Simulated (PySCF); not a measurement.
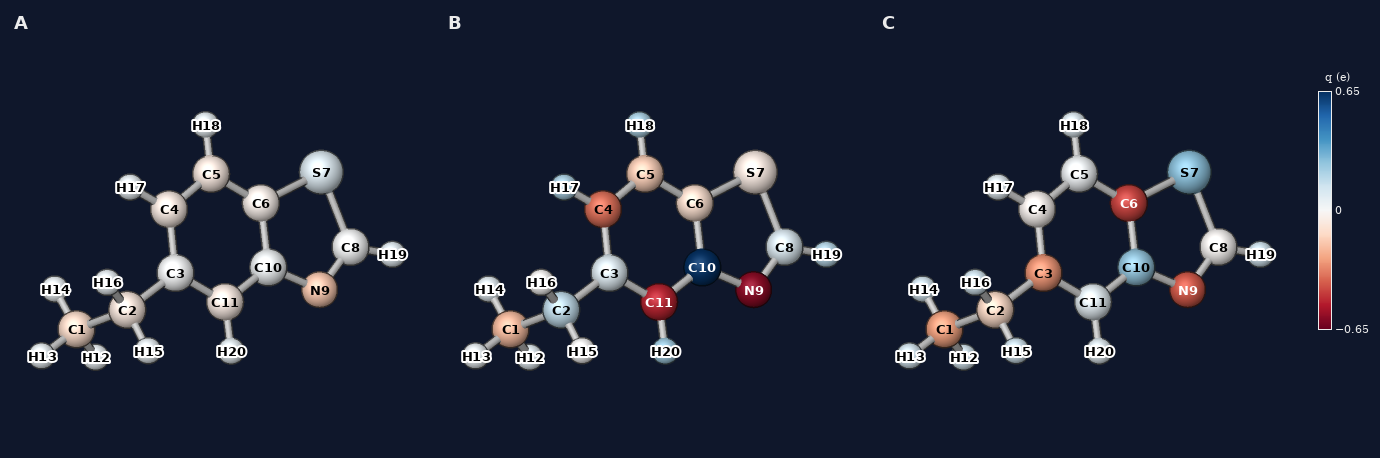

Atomic charges of one calculation by 3 schemes, on one colour scale. Computed geometry: GFN2-xTB optimisation. No frequency run is at hand to confirm it as a minimum. Computed with PBE0/pcSseg-1 (PySCF 2.14.0).

The schemes are ESP-fitted, Hirshfeld, Mulliken. Which panel shows which?

Answer. A Hirshfeld, B ESP-fitted, C Mulliken.

List the charges (e), one line for each set of equivalent atoms.

```tsv
atom	Hirshfeld	ESP-fitted	Mulliken
C1	−0.12	−0.20	−0.26
C2	−0.06	0.16	−0.12
C3	0.01	0.08	−0.28
C4	−0.05	−0.36	−0.02
C5	−0.06	−0.15	0.02
C6	−0.04	−0.10	−0.44
S7	0.08	−0.05	0.27
C8	0.01	0.09	−0.01
N9	−0.17	−0.59	−0.40
C10	0.03	0.65	0.25
C11	−0.05	−0.50	0.06
H12	0.04	0.06	0.12
H13	0.04	0.04	0.12
H14	0.04	0.06	0.11
H15	0.04	0.00	0.12
H16	0.04	−0.01	0.12
H17	0.05	0.20	0.07
H18	0.05	0.20	0.08
H19	0.07	0.18	0.13
H20	0.05	0.22	0.07
```

The PBE0/pcSseg-1 NMR shielding run behind this (20 atoms in its input) needed 52 s on one thread (processor not recorded).
